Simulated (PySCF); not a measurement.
C$_{6}$H$_{11}$ClO

The calculation's input:

```
{"job": {"kind": "uv", "xc": "CAM-B3LYP", "basis": "def2-SVPD", "dynamic": true, "nstates": 6, "ntriplets": 0}, "charge": 0, "multiplicity": 1}
C     -1.877559     0.987447     0.599799
C     -0.905435     0.791243    -0.550420
C     -0.803629    -0.653918    -1.040480
C      0.284278    -1.219404    -0.136275
C      1.221655    -0.022355     0.003748
C      1.933193     0.086977     1.337287
Cl     3.044437    -1.289177     1.579870
O      0.415917     1.131802    -0.146165
H     -1.695441     0.261004     1.407900
H     -2.918228     0.872892     0.260136
H     -1.759472     1.996238     1.021278
H     -1.182662     1.474231    -1.372056
H     -0.471650    -0.673815    -2.090397
H     -1.757698    -1.197057    -0.977596
H      0.788559    -2.106003    -0.542418
H     -0.125262    -1.496468     0.849087
H      1.985989    -0.041942    -0.797950
H      2.524778     1.010725     1.384525
H      1.206111     0.088277     2.161923
```

Run with:

```sh
OMP_NUM_THREADS=1 python probes_run.py task.json out
```

Geometry: PBE0-D3(BJ)/def2-SVP.

Theory: PySCF, CAM-B3LYP/def2-SVPD, SCF density, gas phase.

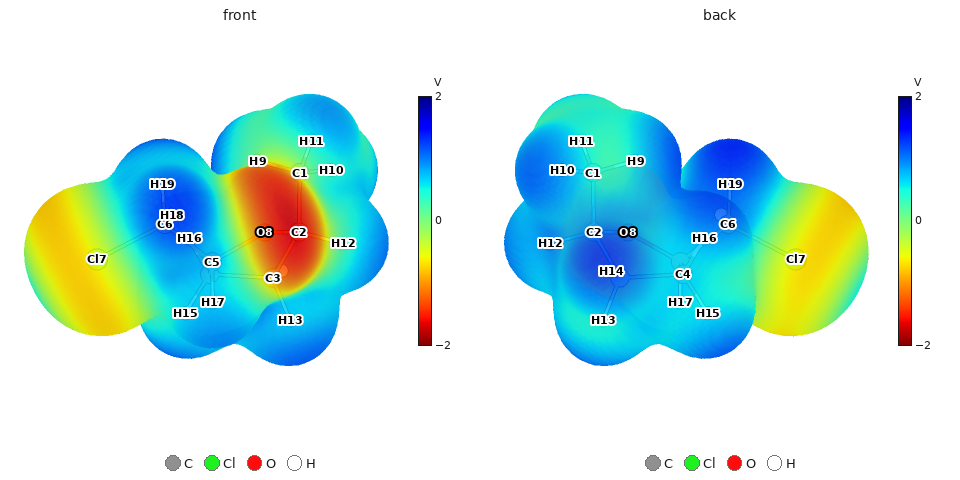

Figure 1. The molecular electrostatic potential painted on the density surface at 0.004 e/bohr³, seen from the front and from behind; the colour scale runs from red (negative) to blue (positive).

Where is the surface potential most negative and most positive?

The most negative region (about −1.6 V) lies over O8, the most positive (about +1.3 V) over H19. Cl7 shows a σ-hole: about +0.5 V at the tip opposite its bond, against about −0.6 V on its flanks. O8 is a likely acceptor of a hydrogen bond.

What dipole moment does the calculation give?

Its dipole moment is 2.26 D.

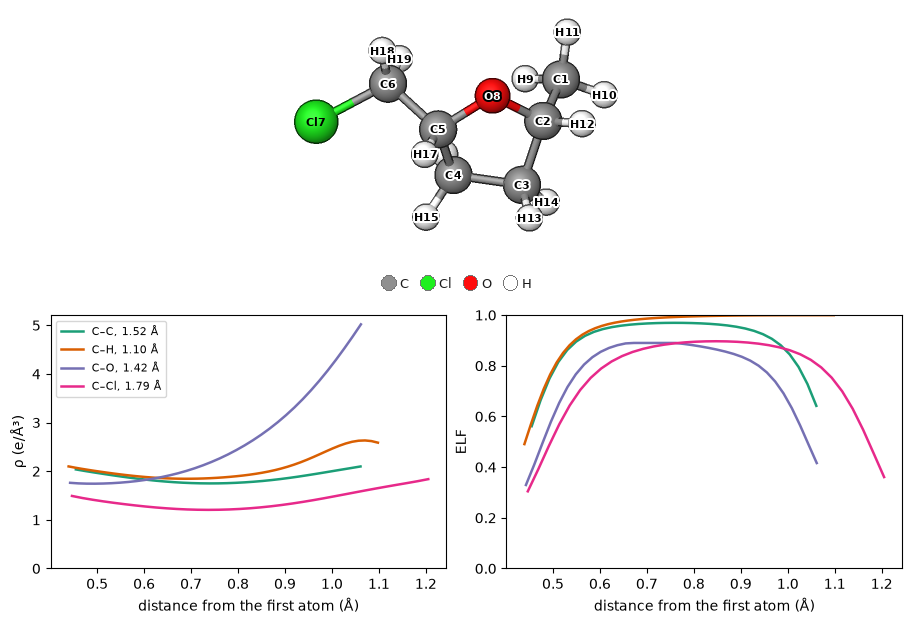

Figure 2. Electron density and ELF along straight lines between neighbouring atoms. The curves leave out the atomic cores. The structure is drawn too.

What kind of bonding do the profiles show?

C–C (1.52 Å): the density is about 1.8 e/Å³ at the midpoint; the ELF peaks at about 0.95 between the atoms: a covalent bond.
C–H (1.10 Å): the density is about 1.9 e/Å³ at the midpoint; the ELF climbs to about 1 towards the hydrogen, as it does in any bond to H (an ordinary covalent bond to hydrogen).
C–O (1.42 Å): ρ is about 2.1 e/Å³ halfway, with its minimum of 1.7 e/Å³ about 0.5 Å from C; the ELF peaks at about 0.90 between the atoms: a polar covalent bond.
C–Cl (1.79 Å): the density is about 1.3 e/Å³ at the midpoint; the ELF peaks at about 0.90 between the atoms: a covalent bond.

Timing: the TDDFT CAM-B3LYP/def2-SVPD run behind this (19 atoms in its input) took 69 s on one thread of AMD EPYC 7B13, with a peak memory of 1.4 GiB. The host was shared with other jobs.
